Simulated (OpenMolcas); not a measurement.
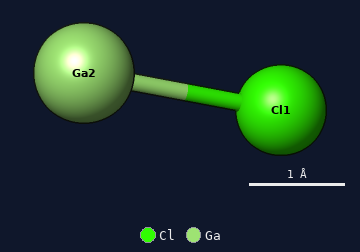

The structure as given in the input (ball-and-stick view, seen at a tilt; atoms are numbered from 1 in the order of the input). Sticks mark near contacts. Bond lengths as drawn: Cl–Ga 2.22 Å.

**Excited-state calculation, with input and output: GaCl**

System: GaCl, SMILES [Cl][Ga].
Method: CASPT2/def2-TZVP (OpenMolcas 26.06).

The geometry comes from this level: PBE0-D4/def2-TZVP.

## The input
```
>>> EXPORT MOLCAS_PRINT=2

&gateway
  coord
  2
  bohr
  Cl     0.00000000     0.00000000    -0.04452195
  Ga     0.00000000     0.00000000     4.14258202
  basis=def2-TZVP
  group=NoSym
  ricd

&seward

&rasscf
  fileorb=$CurrDir/step2.RasOrb
  spin=1
  nactel=6 0 0
  inactive=21
  ras2=5
  ciroot=3 3 1
  orblisting=Nothing

&caspt2
  multistate=all
  frozen=48
```

Launch command:
```bash
export MOLCAS_MEM=1860
pymolcas step7.inp > step7.log
```

## Log
```
--- Start Module: gateway ---

                                              &GATEWAY

                       available to each process: 1.9 GB of memory, 1 thread

++    Symmetry information:
      ---------------------

                    Character Table for C1

                             E
                    a        1  x, y, xy, Rz, z, xz, Ry, yz, Rx, I
--

++    Basis set information:
      ----------------------

      Basis set label: CL.DEF2-TZVP.........

      Electronic valence basis set:
      ------------------
      Associated Effective Charge  17.000000 au
      Associated Actual Charge     17.000000 au
      Nuclear Model: Point charge

      Shell  nPrim  nBasis  Cartesian Spherical Contaminant
         s      14       5        X
         p       9       5        X
         d       3       2                 X
         f       1       1                 X

      Basis set label: GA.DEF2-TZVP.........

      Electronic valence basis set:
      ------------------
      Associated Effective Charge  31.000000 au
      Associated Actual Charge     31.000000 au
      Nuclear Model: Point charge

      Shell  nPrim  nBasis  Cartesian Spherical Contaminant
         s      17       6        X
         p      12       5        X
         d       8       4                 X
         f       1       1                 X
--

++    Molecular structure info:
      -------------------------

                    ************************************************
                    **** Cartesian Coordinates / bohr, angstrom ****
                    ************************************************

     Center  Label                x              y              z                     x              y              z
        1      CL1              0.000000       0.000000      -0.044522              0.000000       0.000000      -0.023560
        2      GA2              0.000000       0.000000       4.142582              0.000000       0.000000       2.192160
--

            Nuclear Potential Energy            125.86264964 au

--- Stop Module: gateway /rc=_RC_ALL_IS_WELL_ ---
--- Module gateway spent 3 seconds ---

--- Start Module: seward ---

                                              &SEWARD

                       available to each process: 1.9 GB of memory, 1 thread

               SEWARD will generate:
                  Multipole Moment integrals up to order  2
                  Kinetic Energy integrals
                  Nuclear Attraction integrals (point charge)
                  One-Electron Hamiltonian integrals
                  Velocity integrals
                  Orbital angular momentum around (  0.0000   0.0000   2.7333 )
                  Velocity quadrupole around (  0.0000   0.0000   2.7333 )
                  RI decomposed two-electron repulsion integrals stored Cholesky style
                   - acCD auxiliary basis
                   - CD Threshold:   1.00E-04

                   Integrals are discarded if absolute value <: 1.00E-14
                   Integral cutoff threshold is set to       <: 1.00E-16

            Nuclear Potential Energy            125.86264964 au

      Basis set specifications :
      Symmetry species         a
      Basis functions           85

--- Stop Module: seward /rc=_RC_ALL_IS_WELL_ ---
--- Module seward spent 2 seconds ---

--- Start Module: rasscf ---

                                              &RASSCF

                       available to each process: 1.9 GB of memory, 1 thread

      Header of the ONEINT file:
      --------------------------

      OrdInt status: non-squared

      Cartesian coordinates in angstrom:
      -----------------------------------------------------
      No.  Label        X            Y            Z
      -----------------------------------------------------
       1   CL1        0.00000000   0.00000000  -0.02356000
       2   GA2        0.00000000   0.00000000   2.19216000
      -----------------------------------------------------
      Nuclear repulsion energy =  125.86264964

++    Wave function specifications:
      -----------------------------

      Number of closed shell electrons          42
      Number of electrons in active shells       6
      Max number of holes in RAS1 space          0
      Max nr of electrons in RAS3 space          0
      Number of inactive orbitals               21
      Number of active orbitals                  5
      Number of secondary orbitals              59
      Spin quantum number                      0.0
      State symmetry                             1
--

++    Orbital specifications:
      -----------------------

      Symmetry species                           1
                                                 a
      Frozen orbitals                            0
      Inactive orbitals                         21
      Active orbitals                            5
      RAS1 orbitals                              0
      RAS2 orbitals                              5
      RAS3 orbitals                              0
      Secondary orbitals                        59
      Deleted orbitals                           0
      Number of basis functions                 85
--

++    CI expansion specifications:
      ----------------------------

      Number of CSFs                            50
      Number of spin combinations               55
      Number of determinants                   100
      Number of root(s) required                 3
      Root chosen for geometry opt.              3
      CI roots used                              1     2     3
      weights                                0.333 0.333 0.333
      highest root included in the CI            3
      max. size of the explicit Hamiltonian     50
--

++    Optimization specifications:
      ----------------------------

      RASSCF algorithm: LK RI/DF
      Maximum number of macro iterations       200
      Maximum number of SX iterations          100
      Threshold for RASSCF energy            1.000E-08
      Threshold for max MO rotation          1.000E-01
      Threshold for max BLB element          1.000E-04
      Level shift parameter                  5.000E-01
      Make Quasi-Newton update
--

      The MO-coefficients are taken from the file:
      step2.RasOrb
      Title: RASSCF average (pseudo-natural) orbitals

      Total molecular charge    0.00

      ************************************************************************************************************************
      *                                            Wave function control section                                             *
      ************************************************************************************************************************

                                         RASSCF iterations: Energy and convergence statistics
                                         ----------------------------------------------------

          iter iter root      energy       change     param      element    value   shift minimum  type update hh:mm:ss
 Nr of preliminary CI iterations:   1
      Total energies have been shifted. Add                -2000.00 au
        1   1    3    0  -382.70992184    0.00E+00  -1.83E-04   21  33 1  3.30E-06   0.29   0.00    SX    NO    0:00:00
        2   1    4    0  -382.70992184   -4.06E-10  -6.26E-04   21  36 1 -1.59E-06   0.29   0.00    SX    NO    0:00:00
        3   1    4    0  -382.70992184   -3.74E-09  -2.14E-03   23  33 1  4.70E-06   0.29   0.00    SX    NO    0:00:00
        4   1    4    0  -382.70992188   -4.37E-08* -7.31E-03   23  33 1  1.61E-05   0.29   0.00    SX    NO    0:00:00
        5   1    5    0  -382.70992239   -5.09E-07* -1.07E-02   23  33 1  5.49E-05   0.29   2.50    LS   YES    0:00:00
        6   1    5    0  -382.70992415   -1.76E-06* -1.56E-02   23  33 1  1.12E-04*  0.29   2.50    LS   YES    0:00:00
        7   1    5    0  -382.70992884   -4.69E-06*  3.34E-02   23  33 1  1.94E-04*  0.29   2.50    QN   YES    0:00:00
        8   1    4    0  -382.70992189    6.95E-06*  3.27E-02   21  76 1 -7.03E-05   0.29  -0.50    LS   YES    0:00:00
        9   1    5    0  -382.70992860   -6.71E-06*  4.47E-02   23  33 1  1.91E-04*  0.29   2.50    LS   YES    0:00:00
       10   1    6    0  -382.70995575   -2.72E-05*  6.47E-02   23  33 1  4.22E-04*  0.29   2.50    QN   YES    0:00:00
       11   1    5    0  -382.70992312    3.26E-05*  5.98E-02   21  76 1 -1.70E-04*  0.29  -0.50    LS   YES    0:00:00
       12   1    6    0  -382.70995175   -2.86E-05*  7.60E-02   23  33 1  3.97E-04*  0.29   2.50    LS   YES    0:00:00
       13   1    7    0  -382.71004131   -8.96E-05*  9.04E-02   23  33 1  7.67E-04*  0.29   2.50    QN   YES    0:00:00
       14   1    5    0  -382.70994060    1.01E-04*  7.97E-02   23  33 1  3.45E-04*  0.29  -0.50    LS   YES    0:00:00
       15   1    7    0  -382.71002499   -8.44E-05*  9.63E-02   23  33 1  7.19E-04*  0.29   2.50    LS   YES    0:00:00
       16   1    8    0  -382.71021324   -1.88E-04*  7.89E-02   21  23 1  1.17E-03*  0.29   2.50    QN   YES    0:00:00
       17   1    7    0  -382.71004276    1.70E-04*  7.08E-02   23  33 1  8.68E-04*  0.29  -0.50    LS   YES    0:00:00
       18   1    8    0  -382.71019298   -1.50E-04*  8.72E-02   21  23 1  1.13E-03*  0.29   2.50    LS   YES    0:00:00
       19   1   10    0  -382.71044537   -2.52E-04*  3.34E-02   21  23 1  1.56E-03*  0.29   2.50    QN   YES    0:00:00
       20   1    8    0  -382.71024910    1.96E-04*  1.73E-01*  21  24 1  2.75E-03*  0.29  -0.50    SX   YES    0:00:00
       21   1    8    0  -382.71084643   -5.97E-04*  1.70E-01*  21  24 1  3.02E-03*  0.29   2.50    LS   YES    0:00:00
       22   1    8    0  -382.71160681   -7.60E-04*  1.68E-01*  21  24 1  3.14E-03*  0.28   2.50    LS   YES    0:00:00
       23   1    8    0  -382.71241836   -8.12E-04*  4.74E-01*  21  24 1  2.89E-03*  0.28   2.50    QN   YES    0:00:00
       24   1    7    0  -382.71414456   -1.73E-03* -1.70E-01*  21  26 1  3.57E-03*  0.27   1.32    QN   YES    0:00:00
       25   1    7    0  -382.71433254   -1.88E-04*  4.66E-02   21  26 1  3.91E-03*  0.27   1.46    SX   YES    0:00:00
       26   1    7    0  -382.71455531   -2.23E-04*  5.95E-02   21  26 1  2.82E-03*  0.27   2.50    LS   YES    0:00:00
       27   1    7    0  -382.71469357   -1.38E-04* -7.20E-02   24  27 1  1.43E-03*  0.27   1.33    QN   YES    0:00:00
       28   1    7    0  -382.71474728   -5.37E-05* -4.96E-03   12  78 1  1.28E-03*  0.27   1.09    QN   YES    0:00:00
       29   1    6    0  -382.71476138   -1.41E-05* -8.60E-03   24  27 1  5.14E-04*  0.27   1.53    QN   YES    0:00:00
       30   1    6    0  -382.71476721   -5.83E-06*  2.52E-03   21  26 1 -2.25E-04*  0.27   1.06    QN   YES    0:00:00
       31   1    6    0  -382.71476803   -8.20E-07* -2.42E-03   21  38 1  2.02E-04*  0.27   1.38    QN   YES    0:00:00
       32   1    6    0  -382.71476845   -4.23E-07* -1.28E-03   20  54 1 -9.19E-05   0.27   0.90    QN   YES    0:00:00
       33   1    5    0  -382.71476854   -9.13E-08* -1.27E-03   21  38 1  5.17E-05   0.27   2.50    QN   YES    0:00:00
       34   1    5    0  -382.71476863   -8.50E-08*  8.36E-04   26  27 1  3.77E-05   0.27   1.47    QN   YES    0:00:00
       35   1    5    0  -382.71476869   -6.23E-08* -1.34E-03   18  47 1  2.83E-05   0.27   2.12    QN   YES    0:00:00
       36   1    5    0  -382.71476875   -6.31E-08* -4.48E-04   18  25 1 -2.81E-05   0.27   1.30    QN   YES    0:00:00
       37   1    4    0  -382.71476876   -1.22E-08* -2.88E-04   18  25 1 -1.79E-05   0.27   1.48    QN   YES    0:00:00
       38   1    4    0  -382.71476877   -3.37E-09   6.49E-05   21  27 1  8.68E-06   0.27   1.14    QN   YES    0:00:00
      Convergence after 38 iterations
       39   1    4    0  -382.71476877   -5.75E-10   6.49E-05   21  27 1  5.00E-06   0.27   1.14    QN   YES    0:00:00

      ************************************************************************************************************************
                                                      Wave function printout:
                       occupation of active orbitals, and spin coupling of open shells (u,d: Spin up or down)
      ************************************************************************************************************************

      Note: transformation to natural orbitals
      has been made, which may change the order of the CSFs.

      printout of CI-coefficients larger than  0.05 for root  1
      energy=   -2382.842624
      conf/sym  11111     Coeff  Weight
             1  22200  -0.98620 0.97260
             3  22020   0.07274 0.00529
             6  22002   0.07644 0.00584
             8  2ud20  -0.07163 0.00513
            13  2ud02  -0.07423 0.00551

      printout of CI-coefficients larger than  0.05 for root  2
      energy=   -2382.651453
      conf/sym  11111     Coeff  Weight
             4  22u0d  -0.99419 0.98841
            12  2u02d   0.05863 0.00344
            25  20u2d  -0.05407 0.00292
            41  uu2dd  -0.05204 0.00271

      printout of CI-coefficients larger than  0.05 for root  3
      energy=   -2382.650229
      conf/sym  11111     Coeff  Weight
             2  22ud0   0.99509 0.99021
            14  2u0d2   0.05878 0.00346
            27  20ud2  -0.05378 0.00289
            29  ud220  -0.05303 0.00281

      Natural orbitals and occupation numbers for root  1
      sym 1:   1.998781   1.999820   1.948143   0.026135   0.027120

      Natural orbitals and occupation numbers for root  2
      sym 1:   1.994887   1.986210   1.001068   0.017835   1.000000

      Natural orbitals and occupation numbers for root  3
      sym 1:   1.997061   1.987793   0.999448   1.002685   0.013013

      ************************************************************************************************************************
      *                                                    Final results                                                     *
      ************************************************************************************************************************

++    Final optimization conditions:
      ------------------------------

      Average CI energy                           -2382.71476877
      RASSCF energy for state  3                  -2382.65022921
      Super-CI energy                                -0.00000000
      RASSCF energy change                           -0.00000000
      Max change in MO coefficients              -5.861E-05
      Max non-diagonal density matrix element     6.491E-05
      Maximum BLB matrix element                  4.998E-06
      (orbital pair  21,  27 in symmetry   1)
      Norm of electronic gradient            7.724E-02
--

      Final state energy(ies):
      ------------------------

::    RASSCF root number  1 Total energy:  -2382.84262397
::    RASSCF root number  2 Total energy:  -2382.65145312
::    RASSCF root number  3 Total energy:  -2382.65022921
      Von Neumann Entropy (Root   1) =  0.20383

      Mulliken population analysis for root number:  1
      -----------------------------------------------

++    Molecular charges:
      ------------------

      Mulliken charges per centre
      ---------------------------

                CL1     GA2
      Total   17.4622 30.5378

      N-E     -0.4622  0.4622

      Total electronic charge=   48.000000

      Total            charge=   -0.000000
--

      Expectation values of various properties for root number:  1
      -----------------------------------------------------------

++    Molecular properties:
      ---------------------

      Charge (e):
                      =   -0.0000
      Dipole Moment (debye):
      Origin of the operator (angstrom)=    0.0000    0.0000    1.4464
                   X= -3.0483E-05               Y= -2.7427E-06               Z=  2.5476E+00           Total=  2.5476E+00
      Quadrupole Moment (debye*angstrom):
      Origin of the operator (angstrom)=    0.0000    0.0000    1.4464
                  XX= -2.7140E+01              XY=  1.2631E-02              XZ=  8.9921E-05              YY= -2.7273E+01
                  YZ=  8.5703E-06              ZZ= -3.4273E+01
      In traceless form (debye*angstrom)
                  XX=  3.6334E+00              XY=  1.8946E-02              XZ=  1.3488E-04              YY=  3.4332E+00
                  YZ=  1.2856E-05              ZZ= -7.0666E+00
--

      Von Neumann Entropy (Root   2) =  1.07408

      Mulliken population analysis for root number:  2
      -----------------------------------------------

++    Molecular charges:
      ------------------

      Mulliken charges per centre
      ---------------------------

                CL1     GA2
      Total   17.1235 30.8765

      N-E     -0.1235  0.1235

      Total electronic charge=   48.000000

      Total            charge=   -0.000000
--

      Expectation values of various properties for root number:  2
      -----------------------------------------------------------

++    Molecular properties:
      ---------------------

      Charge (e):
                      =   -0.0000
      Dipole Moment (debye):
      Origin of the operator (angstrom)=    0.0000    0.0000    1.4464
                   X= -3.8317E-05               Y= -3.5948E-06               Z=  7.3254E-01           Total=  7.3254E-01
      Quadrupole Moment (debye*angstrom):
      Origin of the operator (angstrom)=    0.0000    0.0000    1.4464
                  XX= -3.5257E+01              XY= -6.5252E-01              XZ=  5.5233E-05              YY= -2.8365E+01
                  YZ=  5.1506E-06              ZZ= -2.8539E+01
      In traceless form (debye*angstrom)
                  XX= -6.8049E+00              XY= -9.7878E-01              XZ=  8.2850E-05              YY=  3.5334E+00
                  YZ=  7.7259E-06              ZZ=  3.2715E+00
--

      Von Neumann Entropy (Root   3) =  1.05769

      Mulliken population analysis for root number:  3
      -----------------------------------------------

++    Molecular charges:
      ------------------

      Mulliken charges per centre
      ---------------------------

                CL1     GA2
      Total   17.1307 30.8693

      N-E     -0.1307  0.1307

      Total electronic charge=   48.000000

      Total            charge=   -0.000000
--

      Expectation values of various properties for root number:  3
      -----------------------------------------------------------

++    Molecular properties:
      ---------------------

      Charge (e):
                      =   -0.0000
      Dipole Moment (debye):
      Origin of the operator (angstrom)=    0.0000    0.0000    1.4464
                   X= -7.2968E-05               Y= -6.8810E-06               Z=  8.8133E-01           Total=  8.8133E-01
      Quadrupole Moment (debye*angstrom):
      Origin of the operator (angstrom)=    0.0000    0.0000    1.4464
                  XX= -2.8282E+01              XY=  6.5497E-01              XZ=  6.8119E-05              YY= -3.5200E+01
                  YZ=  5.1331E-06              ZZ= -2.8416E+01
      In traceless form (debye*angstrom)
                  XX=  3.5262E+00              XY=  9.8245E-01              XZ=  1.0218E-04              YY= -6.8508E+00
                  YZ=  7.6996E-06              ZZ=  3.3246E+00
--

      Average orbitals are written to the RASORB file
      Natural orbitals for root   1 are written to the RASORB.1 file
      Natural orbitals for root   2 are written to the RASORB.2 file
      Natural orbitals for root   3 are written to the RASORB.3 file
      Spin density orbitals for root   1 are written to the SPDORB.1 file
      Spin density orbitals for root   2 are written to the SPDORB.2 file
      Spin density orbitals for root   3 are written to the SPDORB.3 file

--- Stop Module: rasscf /rc=_RC_ALL_IS_WELL_ ---
           step7.SpdOrb.1 step7.SpdOrb.2 step7.SpdOrb.3 xmldump
--- Module rasscf spent 15 seconds ---

--- Start Module: caspt2 ---

                                              &CASPT2

                       available to each process: 1.9 GB of memory, 1 thread

 ###############################################################################
 ###    WARNING: User changed nr of frozen orbitals.                         ###
 ###############################################################################
 ###    ERROR: Too many frozen orbitals!                                     ###
 ###############################################################################
--- Stop Module: caspt2 /rc=_RC_INPUT_ERROR_ ---

.####################.
.# User input error #.
.####################.

    Timing: Wall=20.64 User=19.28 System=1.32
```

## What the run reported

- outcome: refused by the program
- basis functions: 85
- hardware: 1 thread of Intel Xeon @ 2.50GHz (Skylake/Cascade Lake), 12 GiB of memory available, shared host

## Diagnosis

Some settings of this run were drawn to be unusual or wrong (frozen set to 48 (from default)). The program refused the input.

Time and hardware: the OpenMolcas run behind this (2 atoms in its input) lasted 21 s of wall time on one thread of Intel Xeon Platinum 8259CL (Skylake/Cascade Lake). The machine was shared with other jobs, which can slow a run.
